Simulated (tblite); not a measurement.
Geometry relaxation of C$_{3}$H$_{7}$N$_{3}$Si (part 1 of 2)

C$_{3}$H$_{7}$N$_{3}$Si, SMILES N#C[Si]1(N)CNC1, computed with GFN2-xTB geometry optimisation, gas phase (tblite 0.8.0).

It belongs to a series of runs on one base structure; here: ring closed by a new Si-C bond.

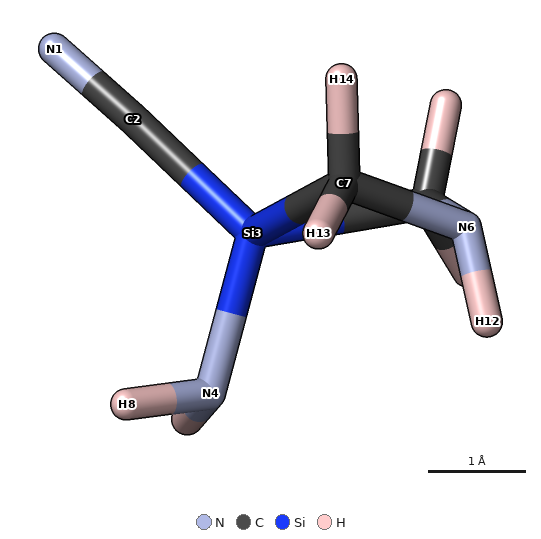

**Figure 1.** The input geometry (stick view, seen at a tilt; atoms are numbered from 1 in the order of the input).

## Input
```
{"job": {"kind": "relax", "xc": "GFN2-xTB", "basis": "xTB"}, "charge": 0, "multiplicity": 1}
N      2.601600    -1.213200     1.954300
C      1.779600    -0.717800     1.269300
Si     0.541300     0.100100     0.193100
N      0.996600     1.614100    -0.494100
C     -0.430500    -1.011200    -0.991200
N     -1.683100    -0.318000    -0.613900
C     -1.267900     0.045500     0.760200
H      1.241600     2.262100     0.264600
H      1.854700     1.484400    -1.028500
H     -0.413000    -2.070000    -0.718400
H     -0.171100    -0.915300    -2.057500
H     -1.897500     0.492600    -1.197500
H     -1.688800     0.987600     1.137500
H     -1.464100    -0.741600     1.499800
```

The first line tells a small driver script what to run in tblite; the rest is the geometry in Å.

Machine: 1 CPU thread, shared host.

Launched with:
```bash
OMP_NUM_THREADS=1 python <driver script> task.json out
```

## Log
```
step      E/eV     max force
  0    -554.52403    4.569
  1    -554.13756   14.561
  2    -554.69625    1.172
  3    -554.73550    0.572
  4    -554.82038    1.206
  5    -554.83448    0.706
  6    -554.85321    0.555
  7    -554.86631    0.858
  8    -554.88017    0.713
  9    -554.88484    0.268
 10    -554.88641    0.091
 11    -554.88756    0.208
 12    -554.88936    0.304
 13    -554.89194    0.281
 14    -554.89530    0.156
 15    -554.89904    0.155
 16    -554.90320    0.288
 17    -554.90791    0.364
 18    -554.91258    0.260
 19    -554.91657    0.166
 20    -554.91963    0.205
 21    -554.92185    0.214
 22    -554.92367    0.165
 23    -554.92524    0.089
 24    -554.92644    0.097
 25    -554.92733    0.087
 26    -554.92820    0.095
 27    -554.92932    0.087
 28    -554.93060    0.092
 29    -554.93152    0.132
 30    -554.93237    0.155
 31    -554.93307    0.139
 32    -554.93470    0.117
 33    -554.93640    0.155
 34    -554.94033    0.295
 35    -554.94502    0.345
 36    -554.95286    0.301
 37    -554.95933    0.366
 38    -554.94364    0.979
 39    -554.96413    0.204
 40    -554.96514    0.085
 41    -554.96634    0.083
 42    -554.96825    0.112
 43    -554.96952    0.118
 44    -554.97187    0.117
 45    -554.97406    0.108
 46    -554.97452    0.270
 47    -554.97792    0.154
 48    -554.97981    0.125
 49    -554.98233    0.091
 50    -554.98288    0.087
 51    -554.98377    0.105
 52    -554.98472    0.142
 53    -554.98583    0.136
 54    -554.98670    0.093
 55    -554.98693    0.089
 56    -554.98728    0.039
 57    -554.98738    0.033
 58    -554.98752    0.021
 59    -554.98758    0.023
 60    -554.98764    0.017
 61    -554.98766    0.009
```

## Trajectory as extended XYZ (Å, eV, eV/Å), 34 of the 62 frames kept, from step=0 to step=61
```
14
Properties=species:S:1:pos:R:3:forces:R:3 step=0 energy=-554.52403
N     2.6016   -1.2132    1.9543   -2.5570   1.5170  -2.1150
C     1.7796   -0.7178    1.2693    3.2340  -1.8560   2.6400
Si    0.5413    0.1001    0.1931   -0.4350  -0.2970   0.0680
N     0.9966    1.6141   -0.4941    0.9030   0.1540   0.6210
C    -0.4305   -1.0112   -0.9912    0.4980   0.4750  -1.3050
N    -1.6831   -0.3180   -0.6139   -0.2240  -0.9880   0.5850
C    -1.2679    0.0455    0.7602   -0.1340   1.1690   0.3850
H     1.2416    2.2621    0.2646   -0.2460   0.0170  -0.5550
H     1.8547    1.4844   -1.0285   -0.2420   0.3220  -0.1860
H    -0.4130   -2.0700   -0.7184   -0.4200   0.2190  -0.0600
H    -0.1711   -0.9153   -2.0575   -0.3050  -0.1980   0.2200
H    -1.8975    0.4926   -1.1975    0.3610  -0.3150   0.3200
H    -1.6888    0.9876    1.1375   -0.1880  -0.3030  -0.1470
H    -1.4641   -0.7416    1.4998   -0.2450   0.0830  -0.4700
14
Properties=species:S:1:pos:R:3:forces:R:3 step=2 energy=-554.69625
N     2.5967   -1.2107    1.9506   -0.4650   0.2810  -0.3880
C     1.7952   -0.7253    1.2812    0.8360  -0.4660   0.6760
Si    0.5360    0.0931    0.1967    0.0440  -0.0850   0.1160
N     1.0132    1.6152   -0.4824    0.2530  -0.5080   0.3030
C    -0.4215   -1.0027   -1.0138    0.0640   0.0780   0.0560
N    -1.6876   -0.3363   -0.6032   -0.1340  -0.3390   0.1670
C    -1.2697    0.0661    0.7671    0.1290   0.0500   0.0120
H     1.2373    2.2639    0.2549   -0.0230   0.4480  -0.0140
H     1.8507    1.4909   -1.0328    0.0590   0.2750  -0.3010
H    -0.4213   -2.0648   -0.7201   -0.2710   0.3810  -0.1820
H    -0.1770   -0.9190   -2.0554   -0.1630  -0.0680  -0.5320
H    -1.8903    0.4854   -1.1904    0.2820  -0.5190   0.4310
H    -1.6936    0.9832    1.1350   -0.4300   0.2640   0.0300
H    -1.4690   -0.7394    1.4903   -0.1810   0.2090  -0.3730
14
Properties=species:S:1:pos:R:3:forces:R:3 step=4 energy=-554.82038
N     2.6067   -1.2166    1.9588    0.8560  -0.4890   0.6940
C     1.8170   -0.7356    1.2979   -0.6520   0.3120  -0.4860
Si    0.5435    0.0780    0.2126    0.2170  -0.1150   0.1230
N     1.0452    1.5841   -0.4503    0.3530   0.0990   0.0910
C    -0.4139   -0.9901   -1.0265   -0.0750   0.0310  -0.0640
N    -1.6953   -0.3734   -0.5818    0.1840   0.0600   0.0260
C    -1.2652    0.0843    0.7694   -0.1320   0.0170  -0.0680
H     1.2318    2.2966    0.2443   -0.0520   0.1090  -0.1490
H     1.8524    1.5161   -1.0585   -0.1020   0.1550  -0.0650
H    -0.4455   -2.0371   -0.7349    0.0140  -0.1510  -0.1030
H    -0.1952   -0.9258   -2.0909   -0.2350   0.0480   0.0210
H    -1.8672    0.4452   -1.1566   -0.1210  -0.0230  -0.0260
H    -1.7286    0.9981    1.1336   -0.1420  -0.0420  -0.1670
H    -1.4864   -0.7243    1.4608   -0.1120  -0.0110   0.1730
14
Properties=species:S:1:pos:R:3:forces:R:3 step=6 energy=-554.85321
N     2.6259   -1.2264    1.9735   -0.1180   0.0980  -0.1150
C     1.8252   -0.7447    1.3078    0.3240  -0.3000   0.3360
Si    0.5554    0.0693    0.2223    0.0240   0.0220  -0.0100
N     1.0736    1.5746   -0.4317    0.0700   0.0090   0.0280
C    -0.4140   -0.9856   -1.0328    0.0250  -0.0900   0.0570
N    -1.6895   -0.3832   -0.5736    0.0160   0.1250  -0.0860
C    -1.2690    0.0900    0.7680    0.0200  -0.0940   0.0490
H     1.2274    2.3172    0.2331    0.0020   0.1210  -0.0370
H     1.8501    1.5349   -1.0740    0.0210   0.0950  -0.0790
H    -0.4534   -2.0349   -0.7473    0.0980  -0.1640  -0.0970
H    -0.2161   -0.9248   -2.1034   -0.1800   0.1000   0.1100
H    -1.8667    0.4297   -1.1464   -0.2190   0.1340  -0.1660
H    -1.7502    1.0015    1.1226   -0.0280  -0.0870  -0.1970
H    -1.4995   -0.7181    1.4597   -0.0550   0.0320   0.2090
14
Properties=species:S:1:pos:R:3:forces:R:3 step=7 energy=-554.86631
N     2.6372   -1.2317    1.9820   -0.3970   0.2550  -0.3380
C     1.8310   -0.7528    1.3157    0.5470  -0.4210   0.5100
Si    0.5621    0.0658    0.2267   -0.0330   0.0400  -0.0240
N     1.0887    1.5711   -0.4229   -0.0330  -0.0270   0.0310
C    -0.4139   -0.9857   -1.0340    0.0470  -0.0970   0.0990
N    -1.6857   -0.3838   -0.5722   -0.0710   0.0870  -0.0900
C    -1.2708    0.0900    0.7681    0.0830  -0.1060   0.0670
H     1.2254    2.3293    0.2270    0.0150   0.0910  -0.0160
H     1.8492    1.5457   -1.0827    0.0550   0.0660  -0.0750
H    -0.4542   -2.0386   -0.7552    0.1050  -0.1130  -0.0880
H    -0.2301   -0.9218   -2.1062   -0.1140   0.1070   0.0950
H    -1.8723    0.4261   -1.1462   -0.1950   0.1290  -0.1580
H    -1.7606    1.0009    1.1126    0.0190  -0.0740  -0.1710
H    -1.5068   -0.7148    1.4651   -0.0280   0.0630   0.1580
14
Properties=species:S:1:pos:R:3:forces:R:3 step=9 energy=-554.88484
N     2.6560   -1.2402    1.9958   -0.1850   0.1060  -0.1480
C     1.8437   -0.7723    1.3339    0.1610  -0.1440   0.1580
Si    0.5736    0.0602    0.2347   -0.0310   0.0000   0.0150
N     1.1130    1.5664   -0.4086   -0.0830  -0.0580   0.0090
C    -0.4132   -0.9895   -1.0316   -0.0050   0.0000   0.0450
N    -1.6823   -0.3806   -0.5737   -0.0920  -0.0440   0.0040
C    -1.2707    0.0853    0.7699    0.0610  -0.0230  -0.0060
H     1.2227    2.3509    0.2154    0.0120   0.0010  -0.0050
H     1.8483    1.5657   -1.0981    0.0150   0.0090  -0.0010
H    -0.4499   -2.0505   -0.7720    0.0600   0.0110  -0.0480
H    -0.2570   -0.9114   -2.1053    0.0380   0.0850   0.0320
H    -1.8905    0.4259   -1.1530   -0.0490  -0.0270  -0.0110
H    -1.7749    0.9962    1.0885    0.0860   0.0040  -0.0610
H    -1.5194   -0.7066    1.4818    0.0130   0.0790   0.0170
14
Properties=species:S:1:pos:R:3:forces:R:3 step=11 energy=-554.88756
N     2.6549   -1.2396    1.9951    0.1240  -0.0760   0.1040
C     1.8433   -0.7757    1.3356   -0.1660   0.0570  -0.1120
Si    0.5730    0.0595    0.2359    0.0090  -0.0370   0.0190
N     1.1095    1.5654   -0.4094   -0.0180  -0.0020  -0.0040
C    -0.4140   -0.9900   -1.0291   -0.0200   0.0280  -0.0210
N    -1.6860   -0.3812   -0.5743    0.0010  -0.0610   0.0380
C    -1.2683    0.0834    0.7692   -0.0180   0.0240  -0.0280
H     1.2232    2.3504    0.2147   -0.0060  -0.0260  -0.0150
H     1.8481    1.5661   -1.0973   -0.0230  -0.0070   0.0200
H    -0.4451   -2.0522   -0.7750    0.0290   0.0160  -0.0370
H    -0.2557   -0.9056   -2.1015    0.0430   0.0690   0.0070
H    -1.8955    0.4260   -1.1554   -0.0170  -0.0840   0.0410
H    -1.7693    0.9956    1.0837    0.0590   0.0540  -0.0270
H    -1.5186   -0.7027    1.4856    0.0040   0.0440   0.0130
14
Properties=species:S:1:pos:R:3:forces:R:3 step=13 energy=-554.89194
N     2.6550   -1.2399    1.9956    0.1920  -0.1230   0.1630
C     1.8384   -0.7840    1.3380   -0.2100   0.1030  -0.1560
Si    0.5720    0.0549    0.2396    0.0340  -0.0050  -0.0370
N     1.1026    1.5616   -0.4101    0.0580   0.0570  -0.0020
C    -0.4165   -0.9880   -1.0271    0.0310   0.0030  -0.0790
N    -1.6931   -0.3902   -0.5708    0.1150  -0.0350   0.0400
C    -1.2655    0.0830    0.7661   -0.0860   0.0560   0.0210
H     1.2232    2.3483    0.2118   -0.0420  -0.0520   0.0000
H     1.8454    1.5670   -1.0948   -0.0510  -0.0470   0.0160
H    -0.4345   -2.0523   -0.7853   -0.0060  -0.0110  -0.0350
H    -0.2497   -0.8878   -2.0960    0.0210   0.0470  -0.0380
H    -1.9057    0.4153   -1.1539   -0.0300  -0.1010   0.0510
H    -1.7546    1.0017    1.0720   -0.0030   0.1200   0.0090
H    -1.5178   -0.6901    1.4925   -0.0210  -0.0110   0.0470
14
Properties=species:S:1:pos:R:3:forces:R:3 step=15 energy=-554.89904
N     2.6621   -1.2451    2.0025   -0.0860   0.0050  -0.0440
C     1.8316   -0.8042    1.3470    0.0770   0.0000   0.0390
Si    0.5748    0.0445    0.2458   -0.0030   0.0600  -0.0740
N     1.1020    1.5531   -0.4049    0.0430   0.0420  -0.0030
C    -0.4166   -0.9841   -1.0295    0.1220  -0.0430  -0.0580
N    -1.6977   -0.4126   -0.5593    0.1520   0.0280   0.0150
C    -1.2650    0.0873    0.7637   -0.0240   0.0490   0.1060
H     1.2186    2.3490    0.2041   -0.0670  -0.0350   0.0800
H     1.8370    1.5712   -1.0956   -0.0100  -0.1020  -0.0370
H    -0.4169   -2.0529   -0.8128   -0.0170  -0.0440  -0.0550
H    -0.2444   -0.8495   -2.0930   -0.0030   0.0070  -0.0780
H    -1.9291    0.3832   -1.1456   -0.0860  -0.0620  -0.0010
H    -1.7345    1.0232    1.0458   -0.0510   0.1090   0.0300
H    -1.5226   -0.6637    1.5096   -0.0470  -0.0140   0.0800
14
Properties=species:S:1:pos:R:3:forces:R:3 step=17 energy=-554.90791
N     2.6684   -1.2545    2.0116   -0.2990   0.0850  -0.1890
C     1.8258   -0.8277    1.3585    0.2570  -0.0230   0.1270
Si    0.5788    0.0348    0.2500   -0.0290   0.0600   0.0150
N     1.1061    1.5444   -0.3973   -0.0360  -0.0280  -0.0050
C    -0.4069   -0.9813   -1.0375    0.1060  -0.0150   0.0230
N    -1.6916   -0.4403   -0.5423    0.0610   0.0810   0.0030
C    -1.2654    0.0975    0.7686    0.1210   0.0150   0.0800
H     1.2070    2.3486    0.2003   -0.0390   0.0030   0.1230
H     1.8257    1.5696   -1.1010    0.0560  -0.0940  -0.0680
H    -0.3959   -2.0565   -0.8541    0.0130  -0.0250  -0.0940
H    -0.2391   -0.7999   -2.0961   -0.0160  -0.0510  -0.0350
H    -1.9661    0.3352   -1.1340   -0.1100  -0.0320  -0.0460
H    -1.7140    1.0588    1.0137   -0.0360  -0.0590   0.0190
H    -1.5336   -0.6291    1.5375   -0.0490   0.0840   0.0450
14
Properties=species:S:1:pos:R:3:forces:R:3 step=18 energy=-554.91258
N     2.6671   -1.2596    2.0144   -0.2240   0.0390  -0.1260
C     1.8235   -0.8356    1.3622    0.1750   0.0390   0.0490
Si    0.5799    0.0320    0.2514   -0.0120   0.0300   0.0700
N     1.1064    1.5411   -0.3950   -0.0520  -0.0430  -0.0080
C    -0.3986   -0.9804   -1.0420    0.0400   0.0240   0.0530
N    -1.6849   -0.4515   -0.5334    0.0060   0.0780   0.0070
C    -1.2634    0.1039    0.7736    0.1480  -0.0030   0.0140
H     1.1996    2.3461    0.2028   -0.0070   0.0040   0.0910
H     1.8209    1.5639   -1.1041    0.0600  -0.0570  -0.0410
H    -0.3850   -2.0593   -0.8767    0.0290   0.0120  -0.1040
H    -0.2350   -0.7766   -2.0987   -0.0190  -0.0760   0.0100
H    -1.9877    0.3099   -1.1293   -0.0900  -0.0380  -0.0370
H    -1.7036    1.0764    0.9997   -0.0190  -0.1440   0.0140
H    -1.5399   -0.6105    1.5531   -0.0360   0.1340   0.0070
14
Properties=species:S:1:pos:R:3:forces:R:3 step=20 energy=-554.91963
N     2.6569   -1.2667    2.0144    0.0770  -0.1070   0.1010
C     1.8216   -0.8365    1.3612   -0.0720   0.1480  -0.1230
Si    0.5801    0.0313    0.2547    0.0400  -0.0200   0.0540
N     1.1012    1.5381   -0.3960   -0.0090  -0.0020  -0.0080
C    -0.3863   -0.9781   -1.0456   -0.0660   0.0550   0.0330
N    -1.6741   -0.4605   -0.5223   -0.0340  -0.0100   0.0180
C    -1.2548    0.1121    0.7805    0.0330  -0.0140  -0.0740
H     1.1902    2.3379    0.2124    0.0470  -0.0260  -0.0230
H     1.8173    1.5495   -1.1065    0.0120   0.0240   0.0530
H    -0.3694   -2.0620   -0.9088    0.0290   0.0620  -0.0670
H    -0.2272   -0.7526   -2.1002   -0.0180  -0.0640   0.0510
H    -2.0193    0.2768   -1.1255   -0.0270  -0.0420   0.0070
H    -1.6891    1.0918    0.9863   -0.0100  -0.1210   0.0090
H    -1.5478   -0.5815    1.5733   -0.0010   0.1160  -0.0290
14
Properties=species:S:1:pos:R:3:forces:R:3 step=22 energy=-554.92367
N     2.6513   -1.2753    2.0173    0.0860  -0.1010   0.0980
C     1.8229   -0.8362    1.3614   -0.0170   0.0840  -0.0510
Si    0.5830    0.0283    0.2604    0.0150  -0.0040  -0.0540
N     1.0979    1.5339   -0.3953    0.0300   0.0440  -0.0120
C    -0.3828   -0.9731   -1.0458   -0.0440   0.0050  -0.0270
N    -1.6718   -0.4708   -0.5130   -0.0120  -0.0470  -0.0060
C    -1.2476    0.1164    0.7800   -0.0880   0.0000  -0.0350
H     1.1873    2.3330    0.2147    0.0530  -0.0290  -0.0440
H     1.8150    1.5446   -1.1056   -0.0040   0.0330   0.0710
H    -0.3553   -2.0598   -0.9371    0.0060   0.0460   0.0000
H    -0.2241   -0.7352   -2.0975   -0.0200  -0.0060   0.0280
H    -2.0442    0.2491   -1.1216   -0.0030  -0.0460   0.0390
H    -1.6785    1.0970    0.9732   -0.0210   0.0110  -0.0020
H    -1.5538   -0.5522    1.5866    0.0190   0.0110  -0.0050
14
Properties=species:S:1:pos:R:3:forces:R:3 step=24 energy=-554.92644
N     2.6517   -1.2897    2.0264   -0.0480  -0.0180  -0.0140
C     1.8281   -0.8420    1.3676    0.0870   0.0040   0.0430
Si    0.5876    0.0214    0.2649   -0.0330   0.0220  -0.0570
N     1.1005    1.5276   -0.3903    0.0050   0.0350  -0.0190
C    -0.3807   -0.9675   -1.0494   -0.0030  -0.0280  -0.0200
N    -1.6714   -0.4917   -0.5005    0.0050  -0.0150  -0.0130
C    -1.2461    0.1226    0.7781   -0.0530  -0.0020   0.0090
H     1.1855    2.3315    0.2112    0.0430   0.0090   0.0200
H     1.8110    1.5462   -1.1047    0.0440   0.0050   0.0150
H    -0.3382   -2.0551   -0.9729   -0.0030  -0.0050   0.0440
H    -0.2246   -0.7069   -2.0954   -0.0270   0.0370  -0.0060
H    -2.0745    0.2087   -1.1114   -0.0220  -0.0400   0.0250
H    -1.6679    1.1109    0.9507   -0.0200   0.0450  -0.0320
H    -1.5617   -0.5164    1.6035    0.0250  -0.0480   0.0060
14
Properties=species:S:1:pos:R:3:forces:R:3 step=26 energy=-554.92820
N     2.6497   -1.3032    2.0336   -0.0800   0.0200  -0.0480
C     1.8350   -0.8430    1.3718    0.0370  -0.0010   0.0140
Si    0.5892    0.0182    0.2648   -0.0080   0.0290   0.0210
N     1.1025    1.5257   -0.3883   -0.0140   0.0130  -0.0160
C    -0.3787   -0.9648   -1.0539    0.0060  -0.0030   0.0160
N    -1.6695   -0.5081   -0.4913   -0.0130  -0.0080   0.0170
C    -1.2480    0.1278    0.7776    0.0380  -0.0050   0.0070
H     1.1869    2.3303    0.2112    0.0380   0.0240   0.0450
H     1.8115    1.5464   -1.1030    0.0680  -0.0030  -0.0120
H    -0.3260   -2.0520   -0.9968   -0.0020  -0.0380   0.0470
H    -0.2264   -0.6840   -2.0950   -0.0310   0.0390  -0.0200
H    -2.0991    0.1748   -1.1019   -0.0440  -0.0190  -0.0120
H    -1.6616    1.1242    0.9325   -0.0140  -0.0020  -0.0490
H    -1.5660   -0.4930    1.6162    0.0190  -0.0450  -0.0090
14
Properties=species:S:1:pos:R:3:forces:R:3 step=28 energy=-554.93060
N     2.6396   -1.3182    2.0378   -0.0430   0.0410  -0.0430
C     1.8447   -0.8326    1.3704   -0.0810  -0.0120  -0.0380
Si    0.5887    0.0215    0.2620    0.0460   0.0320   0.0610
N     1.1013    1.5306   -0.3922    0.0190   0.0090   0.0020
C    -0.3784   -0.9633   -1.0569    0.0100   0.0340   0.0440
N    -1.6688   -0.5209   -0.4840   -0.0190  -0.0470   0.0580
C    -1.2499    0.1312    0.7767    0.0910  -0.0020  -0.0100
H     1.1970    2.3275    0.2177    0.0310   0.0060   0.0130
H     1.8218    1.5443   -1.0970    0.0360   0.0080   0.0070
H    -0.3168   -2.0503   -1.0082    0.0040  -0.0340   0.0230
H    -0.2316   -0.6663   -2.0946   -0.0290   0.0090  -0.0220
H    -2.1236    0.1438   -1.0939   -0.0550   0.0120  -0.0490
H    -1.6602    1.1321    0.9162   -0.0170  -0.0340  -0.0330
H    -1.5647   -0.4800    1.6237    0.0080  -0.0210  -0.0120
14
Properties=species:S:1:pos:R:3:forces:R:3 step=30 energy=-554.93237
N     2.6281   -1.3235    2.0354    0.0300   0.0210   0.0010
C     1.8478   -0.8207    1.3646   -0.1440  -0.0240  -0.0520
Si    0.5889    0.0295    0.2601    0.0230   0.0290  -0.0210
N     1.1005    1.5390   -0.3980    0.0720   0.0140   0.0270
C    -0.3802   -0.9629   -1.0554    0.0120   0.0220   0.0200
N    -1.6714   -0.5247   -0.4816    0.0170  -0.0550   0.0390
C    -1.2484    0.1304    0.7752    0.0200   0.0020  -0.0070
H     1.2104    2.3258    0.2246    0.0190  -0.0080  -0.0260
H     1.8354    1.5437   -1.0900   -0.0080   0.0160   0.0280
H    -0.3157   -2.0510   -1.0005    0.0160   0.0170  -0.0090
H    -0.2387   -0.6642   -2.0943   -0.0180  -0.0320   0.0030
H    -2.1338    0.1344   -1.0931   -0.0280   0.0030  -0.0240
H    -1.6650    1.1286    0.9099   -0.0200  -0.0150   0.0110
H    -1.5585   -0.4849    1.6210    0.0090   0.0090   0.0100
14
Properties=species:S:1:pos:R:3:forces:R:3 step=31 energy=-554.93307
N     2.6278   -1.3219    2.0343    0.0400   0.0090   0.0120
C     1.8453   -0.8221    1.3642   -0.1290  -0.0210  -0.0460
Si    0.5897    0.0304    0.2604   -0.0080   0.0230  -0.0450
N     1.1023    1.5392   -0.3973    0.0600   0.0090   0.0230
C    -0.3801   -0.9626   -1.0546    0.0050   0.0110   0.0050
N    -1.6720   -0.5252   -0.4812    0.0240  -0.0280   0.0160
C    -1.2473    0.1302    0.7751   -0.0100   0.0010  -0.0060
H     1.2113    2.3265    0.2240    0.0200   0.0080  -0.0100
H     1.8360    1.5447   -1.0898    0.0060   0.0130   0.0150
H    -0.3160   -2.0509   -0.9992    0.0200   0.0230  -0.0070
H    -0.2400   -0.6652   -2.0943   -0.0150  -0.0320   0.0110
H    -2.1335    0.1352   -1.0937   -0.0120  -0.0190   0.0010
H    -1.6661    1.1273    0.9097   -0.0160  -0.0080   0.0160
H    -1.5580   -0.4860    1.6201    0.0150   0.0110   0.0150
```

Run time: the GFN2-xTB geometry optimisation behind this (14 atoms in its input) took 0.63 s on one thread of Arm Neoverse N1, with a peak memory of 0.18 GiB. The machine was shared with other jobs, which can slow a run.
